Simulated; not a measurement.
**Molecular dynamics, with input and output: SiNH6ClF2 (part 3 of 3)**

The same run, continued: SiNH6ClF2; RKS BLYP-D4/cc-pVDZ. It belongs to a series of runs on one base structure; here: dynamics from the highest image of the converged band.

Geometry of the input (Å):
```
Si -0.7110  -0.6099  -0.3897
Cl 1.5209  -1.5608  0.4603
H  -0.4377  -1.6577  -1.4389
H  -1.8037  -1.1422  0.4800
N  -0.9083  0.7617  -1.4253
H  0.7247  0.7986  1.5438
F  -0.3646  0.6255  1.0472
H  1.8617  -0.3498  1.3346
F  1.7787  0.7183  1.8955
H  -0.6889  0.6924  -2.4205
H  -0.9718  1.7239  -1.0870
```

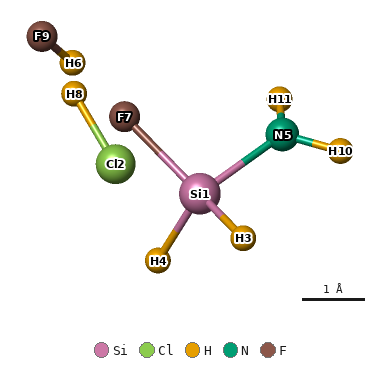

**Figure 1.** The geometry at step 75 of the log (ball-and-stick view, seen at a tilt; atoms are numbered from 1 in the order of the input).

**Output, continued**
```
md step   199: t =    99.50 fs  T =   686.8 K  F+E_penalty+E_count = -27423.01388436 eV  E_kin = 0.798947 eV  conserved = -27422.21493727 eV  (30 SCF iters, 3 dispersion substeps)
these checks for a lower state are left out or cut short: starts, cluster_reference, orbital_swaps, neighbouring_geometries, increment
1320 factors; their error is unknown
mean field -27422.62652509 eV, -1007.7629370732 hartree, gradient 1.8e-5 eV, S^2 0.000000; 0 other end points of the search recorded, 0 dependent functions left out
the calculation of the forces begins
reference -27422.62688845 eV, -1007.7629504263 hartree; 31, 31 occupied and 77, 77 virtual orbitals, 1320 factors
1320 factors; their error is unknown
mean field evaluation 1632: about -27422.6265 eV, gradient 1.5e-2 eV
mean field -27422.62652509 eV, -1007.7629370732 hartree, gradient 1.8e-5 eV, S^2 0.000000; 1 other end points of the search recorded, 0 dependent functions left out
the calculation of the forces begins
reference -27422.62688845 eV, -1007.7629504263 hartree; 31, 31 occupied and 77, 77 virtual orbitals, 1320 factors
md step   200: t =   100.00 fs  T =   688.5 K  F+E_penalty+E_count = -27423.01588777 eV  E_kin = 0.800948 eV  conserved = -27422.21493965 eV  (29 SCF iters, 3 dispersion substeps)
```

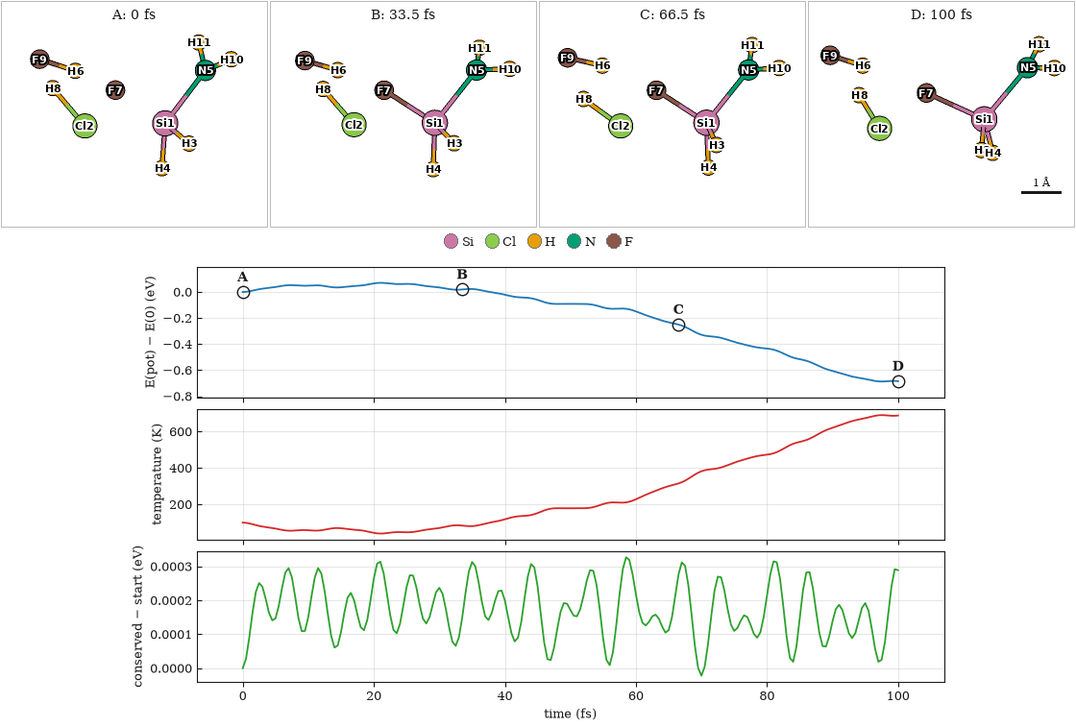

**Figure 2.** Frames of the molecular dynamics (ball-and-stick, seen at a tilt) above the curves, on which the letters mark them. The trajectory kept here has 201 frames over 100 fs. The temperature starts at 100 K, ranges from 40 to 691 K and averages 428 K over the second half. The potential energy ends 0.684 eV below its first value. The conserved quantity stays within 0.00035 eV. After an unweighted best fit of the last frame on the first, the root-mean-square displacement is 0.55 Å.

```
Total energy: -27423.01625112 eV, -1007.7772592408 hartree
Atom 0 at    -1.195215    -0.303202    -0.416801 Å, force    -0.538439     0.025750    -0.477052 eV/Å
Atom 1 at     1.936583    -1.802517     0.529048 Å, force     0.163674    -0.687452    -0.334217 eV/Å
Atom 2 at    -0.609749    -1.617211    -0.837821 Å, force    -0.101407     0.219454    -0.106565 eV/Å
Atom 3 at    -2.519062    -0.451920     0.281054 Å, force     0.013877    -0.003544    -0.022510 eV/Å
Atom 4 at    -1.178998     0.828878    -1.739632 Å, force     0.314231    -0.873057    -0.570337 eV/Å
Atom 5 at     1.033206     0.889266     1.906354 Å, force     0.048986     0.002960    -0.014432 eV/Å
Atom 6 at    -0.269519     0.383052     0.793836 Å, force     0.449947     0.327390     0.629253 eV/Å
Atom 7 at     2.045197    -0.685887     1.175114 Å, force     0.116224     0.646442     0.494491 eV/Å
Atom 8 at     1.898785     0.893661     2.309389 Å, force    -0.226384    -0.156080    -0.249172 eV/Å
Atom 9 at    -1.061218     0.478539    -2.709582 Å, force    -0.006878     0.242372     0.577437 eV/Å
Atom 10 at    -1.624780     1.739957    -1.723393 Å, force    -0.233832     0.255765     0.073104 eV/Å
Dipole moment:    -0.661499     0.283571    -0.561475 e Å
```

**Trajectory as extended XYZ (Å, eV, eV/Å), 9 of the 201 frames kept, from step=0 to step=200**
```
11
Properties=species:S:1:pos:R:3:forces:R:3 step=0 time_fs=0.0 energy=-27422.33156 temperature=100.0
Si   -0.7110   -0.6099   -0.3897    0.0017   0.0017   0.0030
Cl    1.5209   -1.5608    0.4603   -0.0004   0.0020  -0.0011
H    -0.4377   -1.6577   -1.4389    0.0001  -0.0006  -0.0001
H    -1.8037   -1.1422    0.4800   -0.0011  -0.0005   0.0009
N    -0.9083    0.7617   -1.4253   -0.0001  -0.0012  -0.0025
H     0.7247    0.7986    1.5438    0.0001   0.0007   0.0010
F    -0.3646    0.6255    1.0472    0.0004  -0.0010  -0.0026
H     1.8617   -0.3498    1.3346   -0.0006  -0.0013   0.0002
F     1.7787    0.7183    1.8955   -0.0002  -0.0005   0.0002
H    -0.6889    0.6924   -2.4205   -0.0001   0.0006  -0.0002
H    -0.9718    1.7239   -1.0870    0.0001   0.0001   0.0013
11
Properties=species:S:1:pos:R:3:forces:R:3 step=25 time_fs=12.5 energy=-27422.28595 temperature=61.0
Si   -0.7236   -0.5971   -0.3971   -0.0482  -0.1563   0.5062
Cl    1.5194   -1.5403    0.4624   -0.0688  -0.1266  -0.0573
H    -0.4661   -1.6507   -1.4039    0.1371  -0.3327  -0.3133
H    -1.8139   -1.1197    0.4831   -0.0203   0.0164   0.0208
N    -0.9033    0.7373   -1.4624   -0.1802   0.8391   0.5151
H     0.7406    0.8048    1.5436    0.0437  -0.0867   0.0076
F    -0.3567    0.6118    1.0526    0.2618   0.2098  -0.0412
H     1.8396   -0.3599    1.4103    0.1478  -0.1018  -0.1609
F     1.8085    0.6968    1.9246   -0.4612   0.2124   0.0102
H    -0.8783    0.6178   -2.4692    0.0658  -0.0236  -0.2811
H    -1.1145    1.7013   -1.1534    0.1224  -0.4500  -0.2061
11
Properties=species:S:1:pos:R:3:forces:R:3 step=50 time_fs=25.0 energy=-27422.26967 temperature=47.0
Si   -0.7358   -0.5992   -0.3927   -0.2772   0.9198   0.5047
Cl    1.5170   -1.5266    0.4616    0.3027  -0.5906  -0.2465
H    -0.4308   -1.6706   -1.3920    0.0925  -0.1092  -0.0718
H    -1.8384   -1.1008    0.4859   -0.0140  -0.1047  -0.0372
N    -0.9044    0.7412   -1.4922    0.0942  -0.7820  -0.4236
H     0.8279    0.7452    1.5841   -0.1155   0.1678   0.0604
F    -0.3346    0.6083    1.0490   -0.1605  -0.3544  -0.7207
H     1.9492   -0.4489    1.3110   -0.1989   0.1967   0.1055
F     1.8106    0.6887    1.9546    0.2755   0.1222   0.1440
H    -0.9899    0.5358   -2.5018    0.1107   0.1049   0.4412
H    -1.2244    1.6707   -1.2562   -0.1095   0.4295   0.2439
11
Properties=species:S:1:pos:R:3:forces:R:3 step=75 time_fs=37.5 energy=-27422.32972 temperature=98.5
Si   -0.7581   -0.5707   -0.3693    0.0065  -0.1435  -0.1571
Cl    1.5266   -1.5329    0.4537    0.4422  -0.2609   0.1010
H    -0.3492   -1.6671   -1.3513   -0.1856   0.2584   0.1569
H    -1.8679   -1.1724    0.4419   -0.0134   0.1214   0.0547
N    -0.9092    0.7254   -1.5086   -0.1099   0.1267   0.4280
H     0.8578    0.8280    1.6871    0.0374  -0.0696  -0.1126
F    -0.3220    0.5841    0.9975   -0.2662  -0.1639  -0.3788
H     1.8484   -0.4075    1.2719    0.1665  -0.4210  -0.0646
F     1.8211    0.6941    1.9942   -0.0869   0.4999   0.2687
H    -1.0043    0.5085   -2.4983   -0.0139   0.0204  -0.1818
H    -1.2785    1.6416   -1.2418    0.0231   0.0320  -0.1143
11
Properties=species:S:1:pos:R:3:forces:R:3 step=100 time_fs=50.0 energy=-27422.42298 temperature=178.7
Si   -0.7901   -0.5354   -0.3449   -0.5945  -0.6923  -0.8192
Cl    1.5539   -1.5595    0.4440    0.7508  -0.2107   0.4373
H    -0.3552   -1.6321   -1.3170   -0.1092   0.1922   0.3011
H    -1.9214   -1.1183    0.4577   -0.0125   0.0127  -0.0470
N    -0.9284    0.7221   -1.5095   -0.3969   0.9313  -0.0490
H     0.9312    0.8467    1.6655    0.0993  -0.0756   0.0160
F    -0.3271    0.5472    0.9181    0.2559   0.3793   0.5805
H     1.9477   -0.5840    1.3511   -0.1662  -0.2018  -0.2640
F     1.8310    0.7331    2.0539   -0.0085   0.1927   0.1309
H    -0.9905    0.5142   -2.5017    0.0016  -0.1426  -0.2677
H    -1.2983    1.6647   -1.3001    0.1801  -0.3851  -0.0188
11
Properties=species:S:1:pos:R:3:forces:R:3 step=125 time_fs=62.5 energy=-27422.52659 temperature=267.8
Si   -0.8589   -0.5152   -0.3518   -0.9729   0.3331  -0.7034
Cl    1.6088   -1.6058    0.4429    0.7122  -0.4028   0.3183
H    -0.3620   -1.6504   -1.1814    0.0181  -0.0056  -0.0999
H    -2.0273   -1.0400    0.4379   -0.0368   0.0120  -0.0688
N    -0.9708    0.7530   -1.5375    0.0906  -0.9727  -0.7293
H     1.0101    0.8237    1.6364   -0.0042   0.0886   0.1349
F    -0.3150    0.5325    0.8761    0.4417   0.2107   0.7034
H     2.0099   -0.7412    1.3873   -0.0311   0.1801   0.0054
F     1.8472    0.7875    2.1270    0.0312  -0.1197  -0.0646
H    -0.9829    0.4919   -2.5387   -0.0632   0.2919   0.4545
H    -1.2924    1.6938   -1.3502   -0.1856   0.3844   0.0495
11
Properties=species:S:1:pos:R:3:forces:R:3 step=150 time_fs=75.0 energy=-27422.71471 temperature=429.4
Si   -0.9714   -0.4813   -0.3925   -0.1922   1.1784   0.5199
Cl    1.6944   -1.6665    0.4574    0.5276  -0.4857   0.0874
H    -0.3891   -1.6194   -1.1016    0.1677  -0.3856  -0.2028
H    -2.1950   -0.9381    0.3466   -0.0159   0.1071   0.0569
N    -1.0230    0.7578   -1.5922   -0.2229   0.3567   0.1359
H     1.0270    0.8920    1.7338   -0.0619  -0.0270  -0.0151
F    -0.2757    0.5288    0.8799   -0.3513  -0.7162  -0.4812
H     1.9880   -0.7298    1.3400    0.1053   0.3584   0.2562
F     1.8692    0.8340    2.1983    0.0395  -0.1370  -0.0687
H    -1.0354    0.5885   -2.5924    0.0246  -0.1965  -0.2822
H    -1.3446    1.7043   -1.3682   -0.0205  -0.0526  -0.0065
11
Properties=species:S:1:pos:R:3:forces:R:3 step=175 time_fs=87.5 energy=-27422.88951 temperature=579.8
Si   -1.0874   -0.4084   -0.4202    0.1444   0.8812   0.8507
Cl    1.8065   -1.7336    0.4885    0.3245  -0.6178  -0.1907
H    -0.4744   -1.6085   -1.0093    0.0962  -0.2589  -0.0233
H    -2.3675   -0.7064    0.3046    0.0066   0.0007   0.0166
N    -1.0942    0.7800   -1.6602   -0.2471   0.6210   0.1926
H     1.0254    0.9274    1.8542   -0.0779  -0.0541  -0.0972
F    -0.2585    0.4772    0.8549   -0.4556  -0.6411  -0.5999
H     1.9730   -0.6723    1.2280    0.1478   0.5159   0.4388
F     1.8893    0.8691    2.2609   -0.0387  -0.1143  -0.1159
H    -1.0749    0.5634   -2.6523    0.0260  -0.0491  -0.2186
H    -1.4554    1.7237   -1.4540    0.0737  -0.2835  -0.2531
11
Properties=species:S:1:pos:R:3:forces:R:3 step=200 time_fs=100.0 energy=-27423.01589 temperature=688.5
Si   -1.1952   -0.3032   -0.4168   -0.5384   0.0258  -0.4771
Cl    1.9366   -1.8025    0.5290    0.1637  -0.6875  -0.3342
H    -0.6097   -1.6172   -0.8378   -0.1014   0.2195  -0.1066
H    -2.5191   -0.4519    0.2811    0.0139  -0.0035  -0.0225
N    -1.1790    0.8289   -1.7396    0.3142  -0.8731  -0.5703
H     1.0332    0.8893    1.9064    0.0490   0.0030  -0.0144
F    -0.2695    0.3831    0.7938    0.4499   0.3274   0.6293
H     2.0452   -0.6859    1.1751    0.1162   0.6464   0.4945
F     1.8988    0.8937    2.3094   -0.2264  -0.1561  -0.2492
H    -1.0612    0.4785   -2.7096   -0.0069   0.2424   0.5774
H    -1.6248    1.7400   -1.7234   -0.2338   0.2558   0.0731
```

**Summary**

- outcome: finished
- mean temperature over the second half: 428 K
- trajectory: 200 steps, 100 fs
- ensemble: nve
- temperature in the input: 100.0 K
- time step: 0.5 fs
- potential energy (last step): −27423.0163 eV
- mean-field energy (last step): −27422.6269 eV
- largest force (length of the vector) (last step): 1.089 eV/Å
- hardware: 2 threads of Intel Xeon (Sapphire Rapids), 16 GiB of memory available, shared host
- wall time: 4.6 min (CPU time 8.9 min)
- peak memory: 0.17 GiB

So short a trajectory is not equilibrated.
